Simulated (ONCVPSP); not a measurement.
**Pseudopotential generation, with input and output: Tm**

System: thulium (Tm, Z = 69), core [Kr] 4d10, reference valence 4f13 5s2 5p6 5d1 6s1, valence charge 23.
Method: ONCV potential, PBE, scalar-relativistic, made with ONCVPSP 4.0.1.

Summary:

- outcome: generated, with a ghost state
- cutoffs needed: 575 Ha and 1144 Ha (the cutoffs at which the residual kinetic energy of the hardest occupied pseudo-wave falls to 1 and 0.1 mHa per electron)
- ghost test: GHOST(-) flagged for s at -672.6 eV, d at -7.2 eV; GHOST(+) flagged for p at 37.0 eV
- configuration tests: 2 of 4 tests not solved
- rms error of d²Exc/dni dnj: 4.16 mHa without and 1.92 mHa with the model core
- largest excitation error among the tests solved: +64 meV (all-electron minus pseudo) for 4f13 5s2 5p6 5d0 6s1
- range over which the phases arctan(r R′/R) at the test radius agree within 0.05 rad (a looser test near the poles than one of phase shifts): s: over the whole range computed; p: over the whole range computed; f: over the whole range computed; d: not judged, the stored energies step over a narrow level
- hardware: 1 CPU thread, shared host
- wall time: 5.9 s

Remarks:

The potential has a bound ghost state, so it can't be used as it stands. Warnings of the program, in the generation or the tests: psatom: WARNING lschvkbb convergence error n,l,iter= 3 2 3; psatom: WARNING lschvkbb convergence error n,l,iter= 4 3 3.

The input:
```
# ATOM AND REFERENCE CONFIGURATION
# atsym  z   nc   nv     iexc    psfile
  Tm 69.00    9    5        4      upf
#
#   n    l    f
    1    0    2.00
    2    0    2.00
    2    1    6.00
    3    0    2.00
    3    1    6.00
    3    2   10.00
    4    0    2.00
    4    1    6.00
    4    2   10.00
    4    3   13.00
    5    0    2.00
    5    1    6.00
    5    2    1.00
    6    0    1.00
#
# PSEUDOPOTENTIAL AND OPTIMIZATION
# lmax
    3
#
#   l,   rc,      ep,       ncon, nbas, qcut
    0    1.65    0.00    4    8    6.70
    1    1.50    0.00    4    9    6.60
    2    3.95    0.00    3    8    3.80
    3    0.65    0.00    4    8   19.70
#
# LOCAL POTENTIAL
# lloc, lpopt,  rc(5),   dvloc0
    4    5    0.65    6.00
#
# VANDERBILT-KLEINMAN-BYLANDER PROJECTORs
# l, nproj, debl
    0    2    3.10
    1    3    2.70
    2    2    2.40
    3    2    1.70
#
# MODEL CORE CHARGE
# icmod, fcfact, rcfact
    3    4.50    1.30
#
# LOG DERIVATIVE ANALYSIS
# epsh1, epsh2, depsh
   -3.00    5.00    0.02
#
# OUTPUT GRID
# rlmax, drl
    6.00    0.01
#
# TEST CONFIGURATIONS
# ncnf
    4
# nvcnf
#   n    l    f
    5
    4    3   13.00
    5    0    2.00
    5    1    6.00
    5    2    0.00
    6    0    2.00
#
    5
    4    3   13.00
    5    0    2.00
    5    1    6.00
    5    2    0.00
    6    0    1.00
#
    5
    4    3   13.00
    5    0    2.00
    5    1    6.00
    5    2    0.00
    6    0    0.00
#
    5
    4    3   12.00
    5    0    2.00
    5    1    6.00
    5    2    0.00
    6    0    0.00
#
```

Command:
```bash
oncvpsp.x < Tm.dat > Tm.out
```

The program's output (extracts):
```
ONCVPSP  (Optimized Norm-Conservinng Vanderbilt PSeudopotential)
scalar-relativistic version 4.0.1

#   n    l    f        energy (Ha)
    1    0    2.00    -2.1789265E+03
    2    0    2.00    -3.6760489E+02
    2    1    6.00    -3.2453835E+02
    3    0    2.00    -8.2608944E+01
    3    1    6.00    -6.9570371E+01
    3    2   10.00    -5.3485395E+01
    4    0    2.00    -1.6263635E+01
    4    1    6.00    -1.1980090E+01
    4    2   10.00    -6.2945228E+00
    4    3   13.00    -1.0097917E-01
    5    0    2.00    -1.9462682E+00
    5    1    6.00    -9.7536306E-01
    5    2    1.00    -2.7795196E-02
    6    0    1.00    -1.4230466E-01

Reference configufation results
  iterations    41
  all-electron total energy (Ha)   -1.35673571D+04

Begin loop to  construct optimized pseudo wave functions
and semi-local pseudopoentials for all angular momenta

Calculating optimized projector #   1

 for l=   0

    Fraction of norm inside rc  0.853170
    Optimizing pswf for qcut=   6.69 a_B^-1,  ecut=  22.39 Ha
    Residual kinetic energy error=  3.53D-05 Ha

    Energy error per electron        Cutoff
         Ha          eV             Ha
         0.01000     0.27211       14.05
         0.00100     0.02721       17.91
         0.00010     0.00272       20.83
         0.00001     0.00027       44.81

Calculating optimized projector #   2

 for l=   0

    Fraction of norm inside rc  0.032313
    Optimizing pswf for qcut=   6.69 a_B^-1,  ecut=  22.39 Ha
    Residual kinetic energy error=  8.66D-06 Ha

    Energy error per electron        Cutoff
         Ha          eV             Ha
         0.01000     0.27211        9.77
         0.00100     0.02721       15.30
         0.00010     0.00272       18.92
         0.00001     0.00027       22.78

   Wellstate for l =  1  n =  7
     eigenvalue =   1.7246
     asymptotic potential =   2.2246
     half-point radius =  3.7567

   Wellstate for l =  1  n =  8
     eigenvalue =   4.4246
     asymptotic potential =   4.9246
     half-point radius =  3.3315

Calculating optimized projector #   1

 for l=   1

    Fraction of norm inside rc  0.577596
    Optimizing pswf for qcut=   6.59 a_B^-1,  ecut=  21.69 Ha
    Residual kinetic energy error=  3.73D-04 Ha

    Energy error per electron        Cutoff
         Ha          eV             Ha
         0.01000     0.27211       13.42
         0.00100     0.02721       19.35
         0.00010     0.00272       54.45
         0.00001     0.00027      118.99

Calculating optimized projector #   2

 for l=   1

    Fraction of norm inside rc  0.068452
    Optimizing pswf for qcut=   6.59 a_B^-1,  ecut=  21.69 Ha
    Residual kinetic energy error=  3.50D-04 Ha

    Energy error per electron        Cutoff
         Ha          eV             Ha
         0.01000     0.27211       11.40
         0.00100     0.02721       19.27
         0.00010     0.00272       32.00
         0.00001     0.00027       75.42

Calculating optimized projector #   3

 for l=   1

    Fraction of norm inside rc  0.055698
    Optimizing pswf for qcut=   6.59 a_B^-1,  ecut=  21.69 Ha
    Residual kinetic energy error=  1.35D-03 Ha

    Energy error per electron        Cutoff
         Ha          eV             Ha
         0.01000     0.27211       15.88
         0.00100     0.02721       22.64
         0.00010     0.00272       56.36
         0.00001     0.00027      168.72

   Wellstate for l =  2  n =  9
     eigenvalue =   2.3722
     asymptotic potential =   2.8722
     half-point radius =  6.6122

Calculating optimized projector #   1

 for l=   2

    Fraction of norm inside rc  0.568105
    Optimizing pswf for qcut=   3.80 a_B^-1,  ecut=   7.20 Ha
    Residual kinetic energy error=  2.84D-07 Ha

    Energy error per electron        Cutoff
         Ha          eV             Ha
         0.01000     0.27211        3.38
         0.00100     0.02721        4.58
         0.00010     0.00272        5.42
         0.00001     0.00027        6.31

Calculating optimized projector #   2

 for l=   2

    Fraction of norm inside rc  0.244709
    Optimizing pswf for qcut=   3.80 a_B^-1,  ecut=   7.20 Ha
    Residual kinetic energy error=  3.63D-04 Ha

    Energy error per electron        Cutoff
         Ha          eV             Ha
         0.01000     0.27211        5.49
         0.00100     0.02721        6.90
         0.00010     0.00272       15.78
         0.00001     0.00027       34.54

   Wellstate for l =  3  n =  5
     eigenvalue =   1.5990
     asymptotic potential =   2.0990
     half-point radius =  2.7751

Calculating optimized projector #   1

 for l=   3

    Fraction of norm inside rc  0.471945
    Optimizing pswf for qcut=  19.71 a_B^-1,  ecut= 194.30 Ha
    Residual kinetic energy error=  8.49D-03 Ha

    Energy error per electron        Cutoff
         Ha          eV             Ha
         0.01000     0.27211      190.12
         0.00100     0.02721      575.23
         0.00010     0.00272     1144.48

Calculating optimized projector #   2

 for l=   3

    Fraction of norm inside rc  0.051899
    Optimizing pswf for qcut=  19.71 a_B^-1,  ecut= 194.30 Ha
    Residual kinetic energy error=  1.21D-03 Ha

    Energy error per electron        Cutoff
         Ha          eV             Ha
         0.01000     0.27211      164.53
         0.00100     0.02721      196.84
         0.00010     0.00272      404.07
         0.00001     0.00027      805.79

Construct Vanderbilt / Kleinmman-Bylander projectors

B matrix Hermiticity error, ll=   0
   1   2    1.5810E-04

  Orthonormal projector coefficients  2.3924E+01  1.6723E+00

B matrix Hermiticity error, ll=   1
   1   2   -3.1553E-04
   1   3    6.1052E-04
   2   3    1.6242E-04

  Orthonormal projector coefficients  2.6594E+01  5.1929E+00  1.1627E+00

B matrix Hermiticity error, ll=   2
   1   2   -6.6799E-05

  Orthonormal projector coefficients  7.5415E+00 -4.5883E-01

B matrix Hermiticity error, ll=   3
   1   2    4.5468E-04

  Orthonormal projector coefficients -7.2088E+01 -2.3473E+01

Model core correction analysis
  based on d2Exc/dn_idn_j

d2excae - all-electron derivatives

   -1.956373D-02   -1.191304D-02   -8.830009D-03   -1.804571D-03
   -1.210219D-03
   -1.191285D-02   -2.599625D-02   -2.239004D-02   -4.186695D-03
   -1.377862D-03
   -8.829849D-03   -2.239000D-02   -2.298474D-02   -6.828646D-03
   -2.772934D-03
   -1.804371D-03   -4.186589D-03   -6.828481D-03   -1.725827D-02
   -2.055508D-02
   -1.209882D-03   -1.377319D-03   -2.771315D-03   -2.055362D-02
   -2.951295D-02

d2excps - pseudofunction derivatives with no core correction

   -3.928347D-02   -1.588859D-02   -1.055439D-02   -1.463213D-03
   -1.502124D-03
   -1.588844D-02   -2.684091D-02   -2.309202D-02   -3.283225D-03
   -1.437484D-03
   -1.055426D-02   -2.309202D-02   -2.350235D-02   -6.259801D-03
   -2.807351D-03
   -1.463009D-03   -3.283051D-03   -6.259615D-03   -1.849244D-02
   -2.114920D-02
   -1.501802D-03   -1.436956D-03   -2.805732D-03   -2.114795D-02
   -2.943458D-02

rms 2nd derivative error    4.163272E-03

rmatch, rhocmatch    0.7713   25.2755

Teter function model core charge with specified parameters

d2excps - pseudofunction derivatives with core correction

   -2.860287D-02   -1.331359D-02   -9.424989D-03   -1.452094D-03
   -1.304989D-03
   -1.331342D-02   -2.492343D-02   -2.214701D-02   -3.280971D-03
   -1.297102D-03
   -9.424828D-03   -2.214697D-02   -2.306305D-02   -6.266561D-03
   -2.734465D-03
   -1.451889D-03   -3.280795D-03   -6.266370D-03   -1.849330D-02
   -2.114735D-02
   -1.304659D-03   -1.296565D-03   -2.732845D-03   -2.114609D-02
   -2.942406D-02

rms 2nd derivative error    1.922524E-03

Pseudoatom total energy -217.080147

Diagnostic tests using Vanderbilt-Kleinman-Bylander pseudopotentials
  1 or more projectors used as specified by nproj input data

   l    rcore       rmatch      e in        delta e   norm test  slope test

   0   1.6586515   1.7090117  -1.9462682  -0.0000022   1.0001545   1.0001596
   0   1.6586515   1.7090117  -0.1423047   0.0000026   1.0000494   1.0000428

   1   1.5072575   1.5530211  -0.9753631  -0.0000089   1.0001223   1.0001470
   1   1.5072575   1.5530211   1.7246369   0.0000365   1.0005031   1.0005031
   1   1.5072575   1.5530211   4.4246369   0.0001508   1.0004929   1.0004929

   2   3.9724672   4.0930799  -0.0277952  -0.0000023   0.9999987   0.9999080
   2   3.9724672   4.0930799   2.3722048   0.0002319   1.0000124   1.0000124

   3   0.6523342   0.6721405  -0.1009792   0.0005763   1.0005047   1.0001622
   3   0.6523342   0.6721405   1.5990208   0.0001341   1.0009403   1.0009403

 Testing for bound ghosts
   n   l    E NL Schr. Eq   E Basis Diag.   E Cutoff

       0                      -24.718985     95.71  WARNING - GHOST(-)
   1   0       -1.946270       -1.946259     95.71
   2   0       -0.142302       -0.015795     95.71

   2   1       -0.975372       -0.974400    219.84

       2                       -0.264090     21.79  WARNING - GHOST(-)
   3   2       -0.027798       -0.026127     21.79

   4   3       -0.100403       -0.014157    911.50

 Testing for highly-localized positive-energy ghosts
       l    <radius>/rc     E Basis Diag.   E Cutoff

       1        0.217552        1.357953    219.84  WARNING - GHOST(+)

Test configuration 0

   n   l     f        eae           eps        diff
   1   0  2.0000-2178.92652223
   2   0  2.0000 -367.60488657
   2   1  6.0000 -324.53835092
   3   0  2.0000  -82.60894375
   3   1  6.0000  -69.57037096
   3   2 10.0000  -53.48539464
   4   0  2.0000  -16.26363468
   4   1  6.0000  -11.98009014
   4   2 10.0000   -6.29452285
   4   3 13.0000   -0.10097917   -0.10040290    5.76D-04
   5   0  2.0000   -1.94626822   -1.94627047   -2.24D-06
   5   1  6.0000   -0.97536306   -0.97537200   -8.94D-06
   5   2  1.0000   -0.02779520   -0.02779752   -2.32D-06
   6   0  1.0000   -0.14230466   -0.14230207    2.59D-06

    Total energies and differences
      AE_ref= -1.35673571D+04  AE_tst= -1.35673571D+04  dif=  0.00D+00
      PS_ref= -2.17080147D+02  PS_tst= -2.17080147D+02  dif=  1.02D-12
      PSP excitation error= -1.02D-12

Test configuration 1

   n   l     f        eae           eps        diff
   1   0  2.0000-2178.93609947
   2   0  2.0000 -367.61628985
   2   1  6.0000 -324.54971349
   3   0  2.0000  -82.61978265
   3   1  6.0000  -69.58121505
   3   2 10.0000  -53.49640534
   4   0  2.0000  -16.27494387
   4   1  6.0000  -11.99159863
   4   2 10.0000   -6.30644257
   4   3 13.0000   -0.11362534   -0.10737068    6.25D-03
   5   0  2.0000   -1.96153229   -1.95654285    4.99D-03
   5   1  6.0000   -0.98861819   -0.98466258    3.96D-03
   6   0  2.0000   -0.14239114   -0.14221840    1.73D-04

    Total energies and differences
      AE_ref= -1.35673571D+04  AE_tst= -1.35674707D+04  dif= -1.14D-01
      PS_ref= -2.17080147D+02  PS_tst= -2.17194749D+02  dif= -1.15D-01
      PSP excitation error=  1.02D-03

Test configuration 2

   n   l     f        eae           eps        diff
   1   0  2.0000-2179.18145025
   2   0  2.0000 -367.86067234
   2   1  6.0000 -324.79423569
   3   0  2.0000  -82.86282491
   3   1  6.0000  -69.82428369
   3   2 10.0000  -53.73959894
   4   0  2.0000  -16.51851293
   4   1  6.0000  -12.23538089
   4   2 10.0000   -6.55051365
   4   3 13.0000   -0.35825179   -0.35098661    7.27D-03
   5   0  2.0000   -2.20891240   -2.20316483    5.75D-03
   5   1  6.0000   -1.23549232   -1.23088144    4.61D-03
   6   0  1.0000   -0.33684283   -0.33619748    6.45D-04

    Total energies and differences
      AE_ref= -1.35673571D+04  AE_tst= -1.35672322D+04  dif=  1.25D-01
      PS_ref= -2.17080147D+02  PS_tst= -2.16957670D+02  dif=  1.22D-01
      PSP excitation error=  2.36D-03

Test configuration 3

psatom: WARNING lschvkbb convergence error n,l,iter=   3   2   3
ea(ii),et,emin,emax -2.779752E-02 -3.057727E-02 -3.057727E-02 -3.057727E-02
run_config: WARNING for fully non-local PS atom, stg. 1
 WARNING no output for configuration 4

Test configuration 4

psatom: WARNING lschvkbb convergence error n,l,iter=   4   3   3
ea(ii),et,emin,emax -1.004029E-01 -1.104432E-01 -1.104432E-01 -1.104432E-01
run_config: WARNING for fully non-local PS atom, stg. 1
 WARNING no output for configuration 5
```

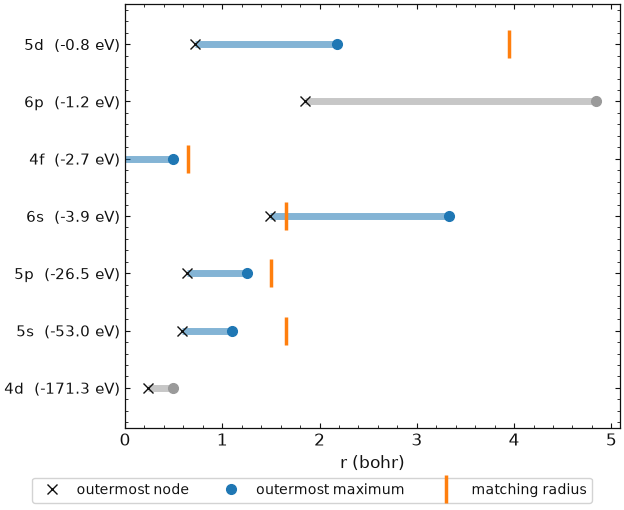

Figure 1. Outer shells of the all-electron reference atom: each bar runs from the outermost node (or the nucleus) to the outermost maximum of u(r); the tick is the radius chosen for the pseudo-wave. Shells without a tick have no pseudo-wave of their own. Levels, nodes and maxima are from ld1.x, scalar-relativistic.

- Radii against the shells: 5s: 1.65 bohr, outside the maximum; 5p: 1.50 bohr, outside the maximum; 6s: 1.65 bohr, between node and maximum; 4f: 0.65 bohr, outside the maximum; 5d: 3.95 bohr, outside the maximum.

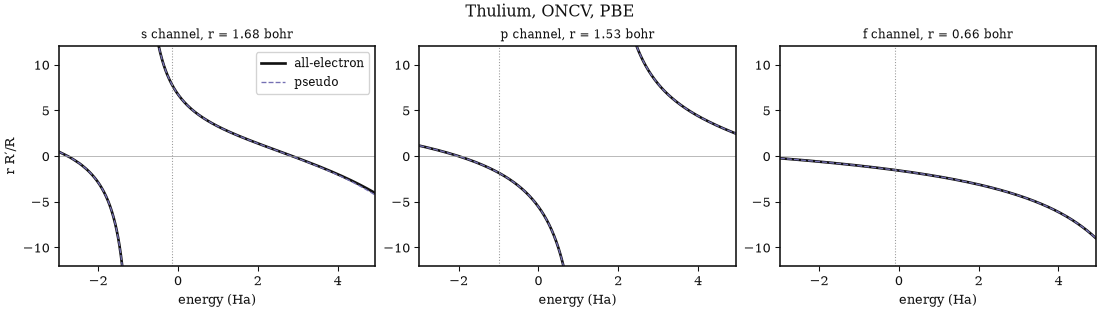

Figure 2. Logarithmic derivatives r R′/R at the test radius against energy, all-electron atom (solid) and pseudo-atom (dashed). Here R(r) is the radial function. The dotted line marks the reference energy of the channel. Not drawn: d: not judged, the stored energies step over a narrow level.

- Poles, where the radial function vanishes at the test radius: s: all-electron at -1.0 Ha, pseudo at -1.0 Ha; p: all-electron at 1.4 Ha, pseudo at 1.4 Ha; f: all-electron at no energy in the range, pseudo at no energy in the range.
- Zeros of the logarithmic derivative: s: all-electron -2.8 and 2.9 Ha, pseudo -2.8 and 2.8 Ha; p: all-electron -2.0 Ha, pseudo -2.0 Ha; f: all-electron nowhere, pseudo nowhere. The potential isn't sound: its ghost test gives GHOST(-) flagged for s at -672.6 eV, d at -7.2 eV; GHOST(+) flagged for p at 37.0 eV.

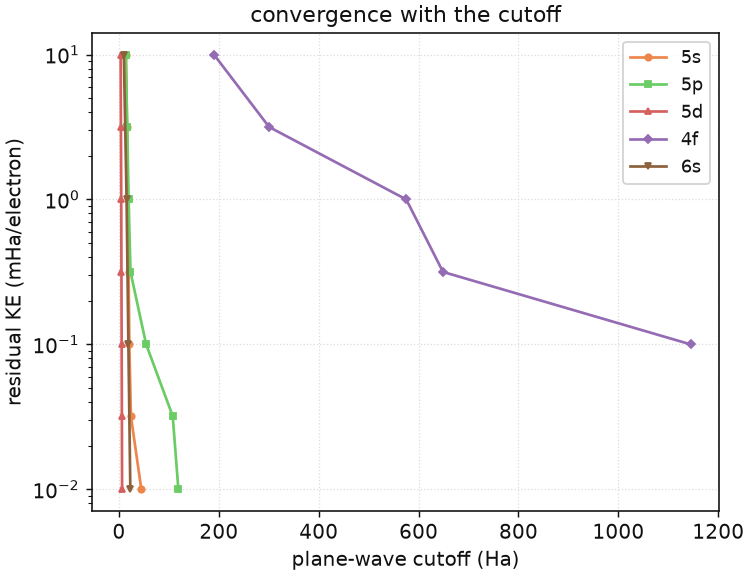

Figure 3. Residual kinetic energy of the pseudo-waves (the first of each channel, and further valence shells) beyond the plane-wave cutoff, as the generator prints it.

- Cutoffs for the occupied states: 575 Ha for 1 mHa and 1144 Ha for 0.1 mHa per electron. The first is set by 4f.
- Hardest wave at 1 mHa per electron: 4f, with rc = 0.65 bohr and qcut = 19.7 1/bohr. The optimisation minimises, but can't always remove, the kinetic energy above qcut²/2 = 194.0 Ha, and a larger rc would as a rule soften the wave at some cost in transferability.
- Cutoffs for 1 mHa per electron: 4f: 575 Ha; 5p: 19 Ha; 5s: 18 Ha; 6s: 15 Ha; 5d: 4.6 Ha.

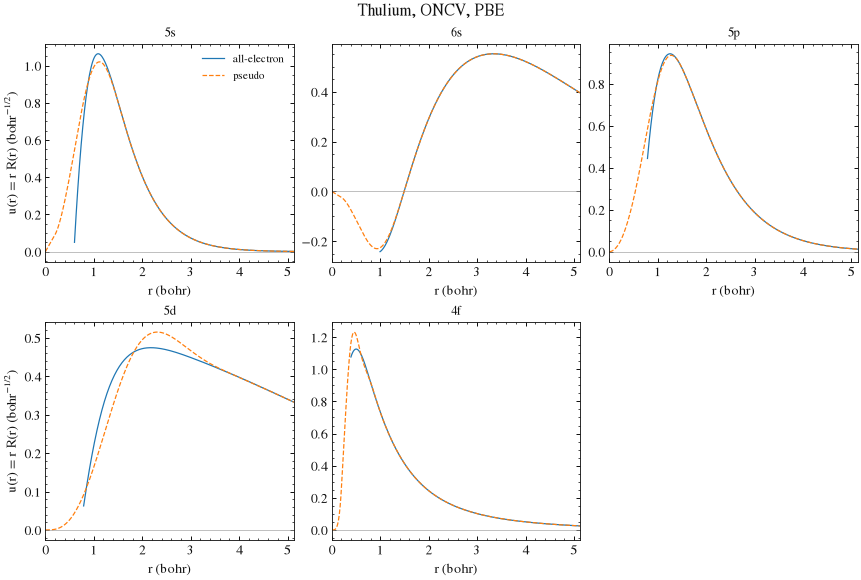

Figure 4. Partial waves u(r) = r R(r), all-electron (solid) and pseudo (dashed). The innermost oscillations of some all-electron curves aren't drawn. Reference configuration 4f13 5s2 5p6 5d1 6s1.

- Matching radii: 5s at 1.65 bohr; 6s at 1.65 bohr; 5p at 1.50 bohr; 5d at 3.95 bohr; 4f at 0.65 bohr. The curves merge smoothly, so the plot gives these only roughly.
- Nodes of the pseudo-waves: 5s has no node; 6s has a node at about 1.5 bohr; 5p has no node; 5d has no node; 4f has no node. A node in 6s is expected, since a lower shell of the same l is also in the valence and the two must stay orthogonal.
- Cutoffs needed: 575 Ha (loose) and 1144 Ha (tight), as the cutoffs at which the residual kinetic energy of the hardest occupied pseudo-wave falls to 1 and 0.1 mHa per electron.
